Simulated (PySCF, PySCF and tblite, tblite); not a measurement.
# C4H11NP2: a scan of pyramidal angle

Aim: follow energy and NMR parameters of C4H11NP2 (`NP1CCPCC1`) along pyramidal angle.

Programs: PySCF 2.14.0 with density-fitted response routines of our own, and tblite 0.8.0. All values are computed, except where a source is named. Atoms count from 0 throughout.

## 1. The starting structure

18 atoms, charge 0, multiplicity 1; geometry from: force field or distance geometry start.

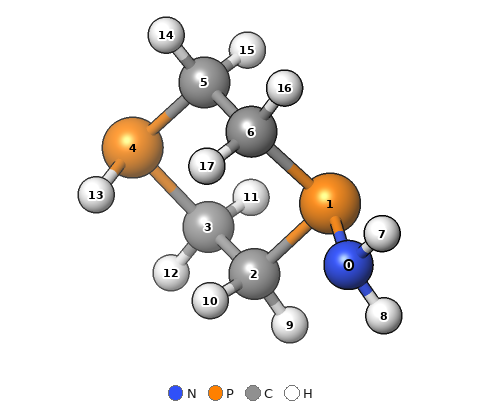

The starting geometry (nitrogen blue, phosphorus orange, carbon grey, hydrogen white), atoms numbered.

## 2. GFN2-xTB relaxation, start minimum

What the job is given:

```
{"job": {"xc": "GFN2-xTB", "basis": "xTB", "kind": "relax"}, "charge": 0, "multiplicity": 1}
N      0.710000     2.409800     0.503800
P      0.402900     1.168200    -0.624500
C      1.396200    -0.197200     0.203000
C      1.038100    -1.559600    -0.380800
P     -0.670200    -2.157200     0.064900
C     -1.674900    -0.733500    -0.595100
C     -1.269500     0.627900    -0.020100
H      0.123900     3.235100     0.324300
H      1.667200     2.751500     0.446800
H      2.445100     0.008700     0.027000
H      1.227200    -0.180400     1.283400
H      1.153100    -1.586800    -1.460300
H      1.736200    -2.301400     0.046000
H     -0.667700    -1.803600     1.425600
H     -2.717800    -0.921900    -0.324400
H     -1.617100    -0.729000    -1.675100
H     -1.995900     1.382400    -0.335700
H     -1.295500     0.593300     1.079800
```

Started as:

```sh
$ OMP_NUM_THREADS=1 python ens_run.py task.json out
```

The driver reads the study from task.json and runs its stages one after another.

The log of the run:

```text
step      E/eV     max force
  0    -602.23906    0.883
  1    -602.27780    0.391
  2    -602.28878    0.336
  3    -602.30125    0.312
  4    -602.31032    0.247
  5    -602.31698    0.197
  6    -602.31985    0.116
  7    -602.32198    0.151
  8    -602.32426    0.158
  9    -602.32603    0.104
 10    -602.32702    0.063
 11    -602.32765    0.056
 12    -602.32825    0.081
 13    -602.32878    0.082
 14    -602.32909    0.052
 15    -602.32926    0.028
 16    -602.32940    0.033
 17    -602.32955    0.044
 18    -602.32968    0.041
 19    -602.32977    0.026
 20    -602.32985    0.019
 21    -602.32993    0.019
 22    -602.33000    0.020
 23    -602.33005    0.017
 24    -602.33009    0.013
 25    -602.33011    0.011
 26    -602.33013    0.011
 27    -602.33015    0.010
 28    -602.33016    0.008
 29    -602.33018    0.008
 30    -602.33019    0.006
 31    -602.33019    0.006
 32    -602.33020    0.007
 33    -602.33020    0.007
 34    -602.33021    0.005
 35    -602.33021    0.006
 36    -602.33022    0.009
 37    -602.33023    0.008
 38    -602.33024    0.006
 39    -602.33024    0.006
 40    -602.33025    0.005
 41    -602.33025    0.005
 42    -602.33025    0.004
 43    -602.33025    0.002
```

The energy fell by 0.091 eV, and the atoms moved 0.05 Å (root mean square).

## 3. Relaxed scan, pyramidal angle

What the job is given:

```
{"job": {"xc": "GFN2-xTB", "basis": "xTB", "coordinate": [["t", [6, 0, 2, 1], 0.3333333333333333], ["t", [0, 2, 6, 1], 0.3333333333333333], ["t", [2, 6, 0, 1], 0.3333333333333333]], "kind": "drive"}, "charge": 0, "multiplicity": 1}
N      0.690178     2.369978     0.516402
P      0.408065     1.147929    -0.666394
C      1.380252    -0.181332     0.194282
C      1.040556    -1.560567    -0.350279
P     -0.674107    -2.171685     0.023683
C     -1.673151    -0.721559    -0.569829
C     -1.255967     0.633629    -0.018925
H      0.096251     3.175099     0.333814
H      1.653238     2.692190     0.461499
H      2.444252     0.022507     0.029127
H      1.181485    -0.110432     1.268245
H      1.155189    -1.578108    -1.439768
H      1.728463    -2.309103     0.058434
H     -0.657597    -1.766330     1.367268
H     -2.713528    -0.935790    -0.301006
H     -1.616418    -0.721071    -1.663976
H     -1.984159     1.391590    -0.328866
H     -1.211762     0.629370     1.074632
```

The log of the run:

```text
point  coordinate     E/eV
  0     50.100     -602.33021
  1     55.300     -602.15718
```

## 4. Relaxed scan, pyramidal angle

job is that of step 3.

The log of the run:

```text
point  coordinate     E/eV
  0     42.000     -602.08407
  1     28.300     -601.10743
  2      3.400     -599.77904
  3    -27.700     -601.25638
  4    -40.600     -602.08546
  5    -48.100     -602.21359
  6    -53.800     -602.09676
```

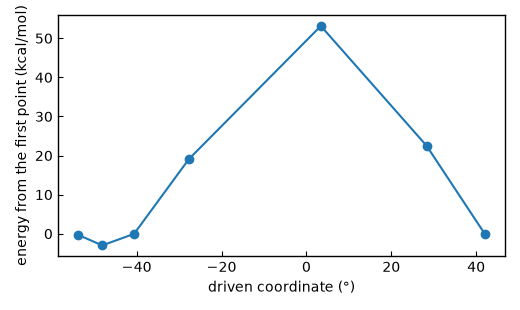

Energy along the scan.

## 5. Shieldings, coordinate held at -53.8: B3LYP/pcSseg-1

What the job is given:

```
{"job": {"kind": "nmr", "xc": "B3LYP", "basis": "pcSseg-1", "every": 1, "pop": false}, "charge": 0, "multiplicity": 1}
N      0.615092     1.634718    -0.733173
P      0.435517     1.359471     0.975002
C      1.286717    -0.314242     0.825454
C      1.086281    -1.139736    -0.431898
P     -0.615039    -1.818907    -0.685130
C     -1.521003    -0.211734    -0.557431
C     -1.264984     0.596826     0.701016
H      1.577244     1.897864    -0.941017
H      0.042953     2.429148    -1.015135
H      2.362279    -0.122483     0.944149
H      0.983477    -0.889970     1.707704
H      1.332820    -0.563613    -1.326427
H      1.769640    -1.995536    -0.395068
H     -0.807916    -2.189375     0.656986
H     -2.591113    -0.441228    -0.607258
H     -1.268621     0.360388    -1.452879
H     -1.982687     1.428988     0.728405
H     -1.474088    -0.009213     1.590401
```

The log of the run:

```text
coarse grid: 15480 points
cycle   1  E = -896.3422870767  dE =  7.096e-01  |g| = 6.130e-01  |ddm| = 3.899e+00
cycle   2  E = -896.2074528212  dE =  1.348e-01  |g| = 9.592e-01  |ddm| = 1.421e+00
cycle   3  E = -896.4313977655  dE = -2.239e-01  |g| = 7.044e-02  |ddm| = 1.004e+00
cycle   4  E = -896.4326482682  dE = -1.251e-03  |g| = 2.163e-02  |ddm| = 1.297e-01
cycle   5  E = -896.4327315282  dE = -8.326e-05  |g| = 1.278e-02  |ddm| = 3.891e-02
cycle   6  E = -896.4327697651  dE = -3.824e-05  |g| = 1.834e-03  |ddm| = 1.354e-02
cycle   7  E = -896.4327703705  dE = -6.054e-07  |g| = 3.586e-04  |ddm| = 2.361e-03
final grid: 138768 points
cycle   8  E = -896.4815096800  dE = -5.088e-05  |g| = 6.800e-03  |ddm| = 3.790e-02
cycle   9  E = -896.4814974694  dE =  1.221e-05  |g| = 9.982e-03  |ddm| = 1.495e-02
cycle  10  E = -896.4815200362  dE = -2.257e-05  |g| = 1.075e-03  |ddm| = 9.589e-03
cycle  11  E = -896.4815203062  dE = -2.700e-07  |g| = 1.839e-04  |ddm| = 1.624e-03
cycle  12  E = -896.4815203127  dE = -6.541e-09  |g| = 7.970e-05  |ddm| = 2.906e-04
cycle  13  E = -896.4815203141  dE = -1.395e-09  |g| = 2.829e-05  |ddm| = 1.045e-04
cycle  14  E = -896.4815203143  dE = -1.839e-10  |g| = 4.164e-06  |ddm| = 3.125e-05
converged SCF energy = -896.4815203143

GIAO shielding tensors (ppm)
atom      isotropic    diamagn.    paramagn.     s11        s22        s33       span
  0 N      231.487     317.017     -85.529    199.092    206.041    289.329     90.237
  1 P      311.402     964.846    -653.444    230.886    309.750    393.571    162.686
  2 C      143.398     250.027    -106.628    121.031    150.326    158.837     37.806
  3 C      167.170     248.717     -81.546    152.321    169.305    179.885     27.564
  4 P      357.492     964.656    -607.164    315.169    354.759    402.548     87.378
  5 C      167.204     248.729     -81.525    152.366    169.321    179.925     27.560
  6 C      143.481     250.009    -106.528    121.505    150.378    158.559     37.055
  7 H       31.972      31.711       0.261     24.862     28.838     42.216     17.354
  8 H       31.993      31.749       0.244     24.875     28.924     42.178     17.303
  9 H       29.587      30.457      -0.869     24.745     28.033     35.984     11.239
 10 H       30.157      31.608      -1.451     26.998     28.763     34.710      7.712
 11 H       28.589      31.071      -2.482     24.010     29.734     32.022      8.012
 12 H       30.581      29.507       1.074     24.285     28.928     38.530     14.245
 13 H       28.562      30.790      -2.227     26.475     27.069     32.142      5.667
 14 H       30.582      29.508       1.074     24.275     28.945     38.527     14.252
 15 H       28.596      31.103      -2.507     24.025     29.756     32.007      7.982
 16 H       29.595      30.454      -0.860     24.764     28.024     35.995     11.230
 17 H       30.148      31.580      -1.432     26.978     28.738     34.729      7.751
```

It took 56 s on 1 thread of Arm Neoverse N1, shared host; peak memory 0.85 GiB.

Key values: HOMO -6.01 eV, LUMO 0.20 eV; dipole 1.91 D.

The fields below are evaluated on a grid from the run's orbitals.

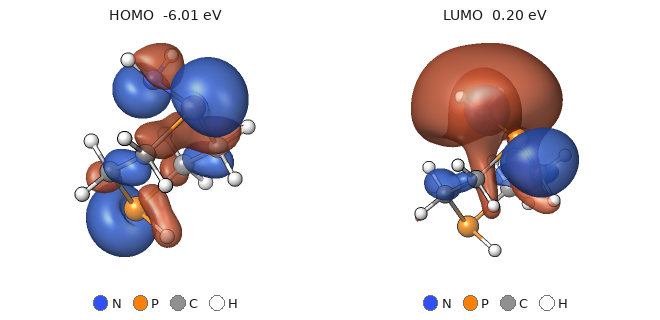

Frontier orbitals at B3LYP/pcSseg-1; each surface holds 70 % of the orbital's density, blue and red mark the sign.

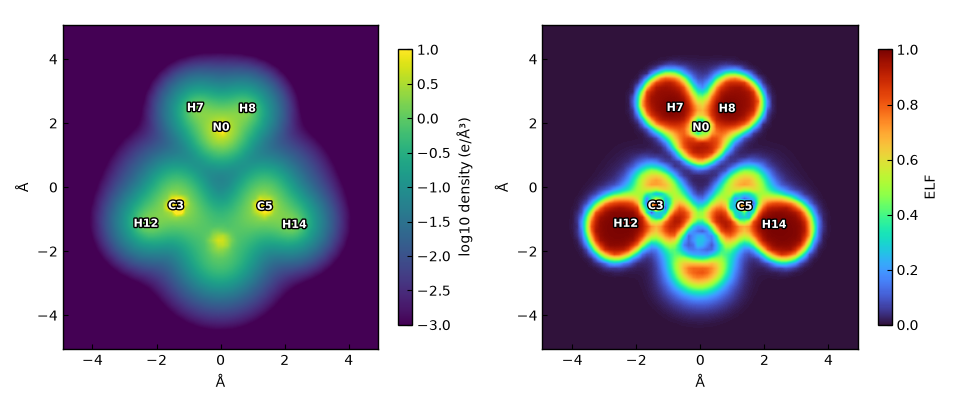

Density (left) and ELF (right) in a plane through or near 7 of the atoms.

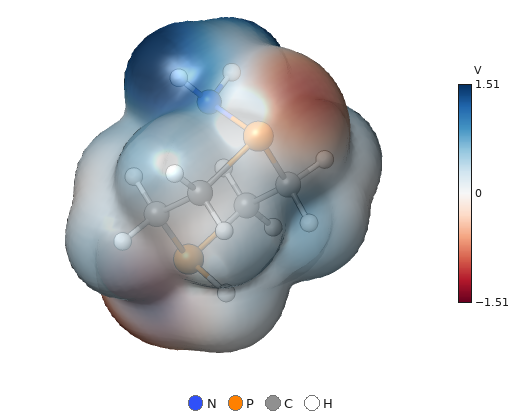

Electrostatic potential on the surface of density 0.002 e/bohr³; red is low, blue high. It runs from -1.31 V near P4 to 1.51 V near H7.

## 6. Shieldings, coordinate held at 3.4: B3LYP/pcSseg-1

What the job is given:

```
{"job": {"kind": "nmr", "xc": "B3LYP", "basis": "pcSseg-1", "every": 1, "pop": false}, "charge": 0, "multiplicity": 1}
N      0.643031     2.684001     0.080120
P      0.296411     1.045817     0.160735
C      1.521180    -0.332820     0.361654
C      1.026928    -1.539371    -0.419953
P     -0.672602    -2.152713     0.038654
C     -1.700585    -0.710497    -0.541638
C     -1.487592     0.594058     0.211195
H      1.200027     2.945041    -0.724203
H      0.992007     3.142950     0.921040
H      2.462084     0.047388    -0.045441
H      1.688004    -0.610262     1.410601
H      0.997449    -1.316219    -1.491044
H      1.720875    -2.374288    -0.274244
H     -0.605328    -1.739076     1.377340
H     -2.750615    -1.011960    -0.457895
H     -1.476463    -0.581488    -1.605310
H     -1.993436     1.429522    -0.277206
H     -1.874955     0.501489     1.234269
```

The log of the run:

```text
coarse grid: 15480 points
cycle   1  E = -896.3204136063  dE =  7.821e-01  |g| = 4.884e-01  |ddm| = 4.005e+00
cycle   2  E = -896.2812426462  dE =  3.917e-02  |g| = 6.381e-01  |ddm| = 1.213e+00
cycle   3  E = -896.3808836617  dE = -9.964e-02  |g| = 5.041e-02  |ddm| = 7.402e-01
cycle   4  E = -896.3814935883  dE = -6.099e-04  |g| = 1.874e-02  |ddm| = 1.062e-01
cycle   5  E = -896.3815734614  dE = -7.987e-05  |g| = 6.589e-03  |ddm| = 3.597e-02
cycle   6  E = -896.3815838388  dE = -1.038e-05  |g| = 2.040e-03  |ddm| = 1.106e-02
cycle   7  E = -896.3815848306  dE = -9.918e-07  |g| = 5.965e-04  |ddm| = 2.841e-03
final grid: 138768 points
cycle   8  E = -896.4297454306  dE = -3.547e-05  |g| = 6.462e-03  |ddm| = 2.994e-02
cycle   9  E = -896.4297387418  dE =  6.689e-06  |g| = 8.381e-03  |ddm| = 1.298e-02
cycle  10  E = -896.4297551919  dE = -1.645e-05  |g| = 7.012e-04  |ddm| = 7.492e-03
cycle  11  E = -896.4297553013  dE = -1.094e-07  |g| = 1.794e-04  |ddm| = 1.372e-03
cycle  12  E = -896.4297553088  dE = -7.521e-09  |g| = 6.694e-05  |ddm| = 4.098e-04
cycle  13  E = -896.4297553099  dE = -1.083e-09  |g| = 2.317e-05  |ddm| = 9.962e-05
cycle  14  E = -896.4297553100  dE = -1.287e-10  |g| = 4.757e-06  |ddm| = 3.036e-05
converged SCF energy = -896.4297553100

GIAO shielding tensors (ppm)
atom      isotropic    diamagn.    paramagn.     s11        s22        s33       span
  0 N      235.139     314.393     -79.254    216.148    230.042    259.226     43.078
  1 P      366.009     970.672    -604.662    239.126    352.897    506.005    266.880
  2 C      139.927     251.198    -111.271    115.140    142.144    162.495     47.355
  3 C      153.814     250.147     -96.333    137.824    159.270    164.349     26.525
  4 P      366.479     965.281    -598.802    320.303    358.492    420.642    100.339
  5 C      153.387     249.806     -96.419    136.767    158.956    164.438     27.671
  6 C      141.617     249.644    -108.027    116.173    145.350    163.328     47.155
  7 H       28.726      31.041      -2.315     18.176     27.304     40.698     22.522
  8 H       28.885      29.812      -0.927     18.997     26.227     41.430     22.433
  9 H       28.968      31.109      -2.141     24.974     26.686     35.245     10.270
 10 H       27.914      31.230      -3.316     23.682     27.277     32.785      9.103
 11 H       29.814      31.378      -1.564     27.634     27.816     33.992      6.358
 12 H       29.914      29.395       0.519     24.303     28.103     37.337     13.034
 13 H       29.168      31.307      -2.138     27.396     27.762     32.346      4.950
 14 H       29.902      29.153       0.749     24.315     28.040     37.351     13.036
 15 H       29.877      31.154      -1.277     27.517     27.963     34.152      6.635
 16 H       28.844      30.329      -1.486     24.695     26.892     34.944     10.249
 17 H       27.971      30.723      -2.753     23.459     27.542     32.912      9.453
```

It took 45 s on 1 thread of Arm Neoverse N1, shared host; peak memory 0.87 GiB.

Key values: HOMO -4.27 eV, LUMO -0.03 eV; dipole 2.12 D.

## 7. Shieldings, coordinate held at 55.3: B3LYP/pcSseg-1

What the job is given:

```
{"job": {"kind": "nmr", "xc": "B3LYP", "basis": "pcSseg-1", "every": 1, "pop": false}, "charge": 0, "multiplicity": 1}
N      0.663070     2.270439     0.515995
P      0.433643     1.182943    -0.822417
C      1.337076    -0.143196     0.150751
C      1.037119    -1.549639    -0.345309
P     -0.675641    -2.168478     0.018787
C     -1.666636    -0.709983    -0.564283
C     -1.191195     0.642190    -0.054549
H      0.077780     3.096622     0.405558
H      1.622618     2.611392     0.534908
H      2.413762     0.041600     0.052444
H      1.064276    -0.012120     1.197848
H      1.184090    -1.613851    -1.429107
H      1.723058    -2.269525     0.115209
H     -0.659349    -1.765802     1.363327
H     -2.697492    -0.896477    -0.242595
H     -1.663258    -0.729838    -1.659711
H     -1.948014     1.396475    -0.302152
H     -1.049713     0.645112     1.026172
```

The log of the run:

```text
coarse grid: 15480 points
cycle   1  E = -896.3483999750  dE =  7.003e-01  |g| = 5.949e-01  |ddm| = 3.893e+00
cycle   2  E = -896.2491966115  dE =  9.920e-02  |g| = 8.684e-01  |ddm| = 1.327e+00
cycle   3  E = -896.4328020792  dE = -1.836e-01  |g| = 6.254e-02  |ddm| = 9.207e-01
cycle   4  E = -896.4337730586  dE = -9.710e-04  |g| = 2.070e-02  |ddm| = 1.260e-01
cycle   5  E = -896.4338604232  dE = -8.736e-05  |g| = 1.022e-02  |ddm| = 3.397e-02
cycle   6  E = -896.4338850899  dE = -2.467e-05  |g| = 2.575e-03  |ddm| = 1.259e-02
cycle   7  E = -896.4338864425  dE = -1.353e-06  |g| = 6.306e-04  |ddm| = 3.073e-03
final grid: 138768 points
cycle   8  E = -896.4817448771  dE = -5.018e-05  |g| = 6.794e-03  |ddm| = 3.915e-02
cycle   9  E = -896.4817351921  dE =  9.685e-06  |g| = 9.423e-03  |ddm| = 1.443e-02
cycle  10  E = -896.4817555032  dE = -2.031e-05  |g| = 9.033e-04  |ddm| = 8.758e-03
cycle  11  E = -896.4817556880  dE = -1.848e-07  |g| = 2.145e-04  |ddm| = 1.484e-03
cycle  12  E = -896.4817556982  dE = -1.017e-08  |g| = 8.722e-05  |ddm| = 3.595e-04
cycle  13  E = -896.4817557000  dE = -1.800e-09  |g| = 2.888e-05  |ddm| = 1.225e-04
cycle  14  E = -896.4817557002  dE = -1.821e-10  |g| = 5.926e-06  |ddm| = 2.961e-05
converged SCF energy = -896.4817557002

GIAO shielding tensors (ppm)
atom      isotropic    diamagn.    paramagn.     s11        s22        s33       span
  0 N      218.836     317.256     -98.420    182.345    232.360    241.802     59.457
  1 P      301.929     965.946    -664.018    207.384    293.466    404.936    197.552
  2 C      128.526     251.342    -122.816     88.089    145.134    152.355     64.267
  3 C      160.873     250.126     -89.253    154.744    162.853    165.023     10.279
  4 P      360.143     964.447    -604.304    322.099    364.220    394.109     72.010
  5 C      160.874     250.131     -89.257    154.746    162.852    165.022     10.276
  6 C      128.433     251.325    -122.892     87.825    145.113    152.360     64.535
  7 H       31.602      31.520       0.083     24.318     28.470     42.019     17.701
  8 H       31.606      31.530       0.076     24.323     28.497     41.999     17.676
  9 H       28.983      31.473      -2.489     24.867     28.980     33.104      8.237
 10 H       30.217      32.917      -2.699     27.625     30.167     32.860      5.234
 11 H       30.236      30.317      -0.081     26.215     28.806     35.687      9.472
 12 H       29.966      29.289       0.677     24.015     28.401     37.483     13.468
 13 H       28.461      30.386      -1.926     26.304     26.574     32.503      6.199
 14 H       29.966      29.285       0.681     24.015     28.399     37.483     13.468
 15 H       30.236      30.315      -0.079     26.215     28.806     35.687      9.471
 16 H       28.979      31.466      -2.487     24.865     28.981     33.090      8.225
 17 H       30.217      32.906      -2.690     27.627     30.163     32.860      5.232
```

Wall time 46 s (1 thread of Arm Neoverse N1, shared host); peak memory 0.85 GiB.

In short: HOMO -6.12 eV, LUMO 0.11 eV; dipole 2.10 D.

## 8. Shieldings, coordinate held at -40.6: B3LYP/pcSseg-1

What the job is given:

```
{"job": {"kind": "nmr", "xc": "B3LYP", "basis": "pcSseg-1", "every": 1, "pop": false}, "charge": 0, "multiplicity": 1}
N      0.546651     2.189651    -0.534339
P      0.298168     1.249057     0.848330
C      1.354114    -0.288733     0.788753
C      1.131195    -1.197337    -0.415230
P     -0.573814    -1.931873    -0.561955
C     -1.596283    -0.377196    -0.566773
C     -1.399606     0.555591     0.624311
H      0.649568     1.717524    -1.429863
H      1.297627     2.852476    -0.400337
H      2.396512     0.044345     0.825976
H      1.142937    -0.823882     1.716762
H      1.328067    -0.660185    -1.351153
H      1.830099    -2.041009    -0.384069
H     -0.719463    -2.178404     0.811573
H     -2.642373    -0.699914    -0.617557
H     -1.379584     0.146058    -1.504439
H     -2.065282     1.418927     0.538938
H     -1.631864     0.038731     1.559395
```

The log of the run:

```text
coarse grid: 15480 points
cycle   1  E = -896.3707393050  dE =  7.009e-01  |g| = 5.525e-01  |ddm| = 3.897e+00
cycle   2  E = -896.3192117634  dE =  5.153e-02  |g| = 7.259e-01  |ddm| = 1.126e+00
cycle   3  E = -896.4439920811  dE = -1.248e-01  |g| = 7.144e-02  |ddm| = 6.711e-01
cycle   4  E = -896.4452686628  dE = -1.277e-03  |g| = 1.829e-02  |ddm| = 1.215e-01
cycle   5  E = -896.4453316876  dE = -6.302e-05  |g| = 9.395e-03  |ddm| = 3.112e-02
cycle   6  E = -896.4453531747  dE = -2.149e-05  |g| = 2.208e-03  |ddm| = 1.153e-02
cycle   7  E = -896.4453541577  dE = -9.829e-07  |g| = 6.787e-04  |ddm| = 2.725e-03
final grid: 138768 points
cycle   8  E = -896.4944742861  dE = -4.262e-05  |g| = 6.745e-03  |ddm| = 3.337e-02
cycle   9  E = -896.4944661123  dE =  8.174e-06  |g| = 9.069e-03  |ddm| = 1.346e-02
cycle  10  E = -896.4944846360  dE = -1.852e-05  |g| = 8.558e-04  |ddm| = 7.811e-03
cycle  11  E = -896.4944847987  dE = -1.628e-07  |g| = 2.088e-04  |ddm| = 1.249e-03
cycle  12  E = -896.4944848078  dE = -9.089e-09  |g| = 8.672e-05  |ddm| = 3.157e-04
cycle  13  E = -896.4944848096  dE = -1.756e-09  |g| = 2.345e-05  |ddm| = 1.070e-04
cycle  14  E = -896.4944848097  dE = -1.291e-10  |g| = 5.176e-06  |ddm| = 2.617e-05
converged SCF energy = -896.4944848097

GIAO shielding tensors (ppm)
atom      isotropic    diamagn.    paramagn.     s11        s22        s33       span
  0 N      240.368     319.021     -78.653    214.558    240.234    266.313     51.756
  1 P      294.263     964.976    -670.713    235.934    261.114    385.741    149.808
  2 C      142.523     253.068    -110.546    123.986    143.339    160.243     36.257
  3 C      165.966     250.717     -84.751    151.026    169.116    177.756     26.730
  4 P      360.450     965.268    -604.818    323.129    360.870    397.352     74.224
  5 C      164.768     250.521     -85.753    151.861    168.271    174.171     22.311
  6 C      145.233     251.813    -106.580    129.534    144.138    162.027     32.492
  7 H       29.769      33.578      -3.809     22.159     28.471     38.678     16.519
  8 H       30.615      30.667      -0.052     22.777     26.235     42.835     20.058
  9 H       29.786      31.494      -1.708     25.517     27.947     35.893     10.376
 10 H       30.209      32.580      -2.371     27.083     29.138     34.405      7.323
 11 H       30.206      32.433      -2.227     26.905     29.485     34.227      7.321
 12 H       30.170      29.887       0.283     24.354     28.308     37.848     13.495
 13 H       28.633      31.288      -2.655     26.426     27.344     32.129      5.702
 14 H       30.161      29.596       0.566     24.370     28.317     37.798     13.428
 15 H       30.181      32.120      -1.939     26.836     29.625     34.082      7.246
 16 H       29.492      30.299      -0.807     25.147     27.519     35.809     10.662
 17 H       30.106      31.904      -1.798     26.704     28.901     34.712      8.009
```

Run time: 46 s. Hardware: 1 thread of Arm Neoverse N1, shared host; peak memory 0.85 GiB.

Key values: HOMO -5.80 eV, LUMO 0.35 eV; dipole 1.32 D.

[end of part 1 of 2]
